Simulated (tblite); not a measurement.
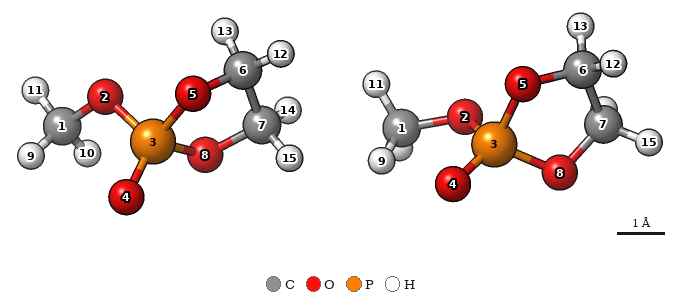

Two geometries of C$_{3}$H$_{7}$O$_{4}$P, drawn at one scale. One is the start of a relaxation, the other its converged end. A ball-and-stick model, seen from a free direction.

All numbers below come from GFN2-xTB geometry optimisation, gas phase in tblite. 

Which of the two is the end point?

The right one is the relaxed one. Over 70 geometry steps the energy falls by 4.77 kcal/mol. O2 moves most after the best rigid fit: 0.89 Å. Largest moves by element: O 0.89 Å, H 0.70 Å, C 0.09 Å, P 0.08 Å. Among the contacts that change: P3–O4 1.500 → 1.449 Å, C6–C7 1.520 → 1.551 Å, C7–O8 1.432 → 1.408 Å, P3–O5 1.631 → 1.613 Å. Among the angles between lasting bonds that change: C1–O2–P3 116.0° → 119.8°, P3–O5–C6 107.9° → 111.6°, O5–C6–H12 111.0° → 107.7°. Groups turn about C1–O2 by about 70°, O2–P3 by about 55°. The run took 0.43 s on 1 thread of Arm Neoverse V1 (shared host).
